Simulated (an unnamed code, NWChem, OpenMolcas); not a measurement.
Strength of the C–H bond: C4H9 → C4H8 + H

Species: C4H9 (1-butyl radical) `[CH2]CCC`, doublet; C4H8 (1-butene) `C=CCC`, singlet; H atom, doublet. 

Shapes, held fixed at every level: PBE0-D4/def2-TZVP. Flexible molecules stand in one conformer, not always the lowest. Programs: unnamed code, NWChem 7.3.0, OpenMolcas 26.06. A level may come from different programs for different species; with the same settings they agree closely. The zero-point and thermal change to 298 K, harmonic and unscaled (PBE0-D4/def2-TZVP), is -18.0 kJ/mol.

| level | kind | ΔH(298 K) (kJ/mol) |
| --- | --- | --- |
| SPW92/def2-TZVPP | LDA | +154.3 |
| r2SCAN-D4/def2-TZVPP | meta-GGA | +160.3 |
| B3LYP/6-31G* (spherical functions) | global hybrid | +150.2 |
| B3LYP-D4/def2-TZVPP | global hybrid | +145.2 |
| r2SCAN0-D4/def2-TZVPP | global hybrid | +169.1 |
| wB97M-V/def2-TZVPP | range-separated hybrid | +141.4 |
| B2PLYP/def2-TZVPP | double hybrid | +138.9 |
| MP2/def2-TZVPP | perturbation theory | +124.8 |

MP2/def2-TZVPP gives ΔH(298 K) = +124.8 kJ/mol; the levels span +124.8 to +169.1. A fragment pairs its electrons up again, so this isn't a typical strength of such a bond. The median of the levels is +147.7. No measured value is set beside it here. Open shells run unrestricted unless RO is named.

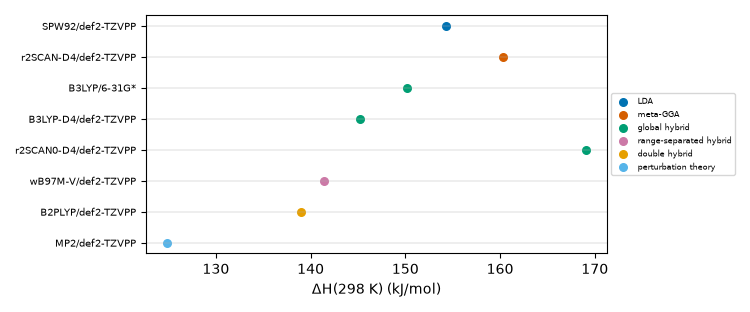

The values of the table, level by level.
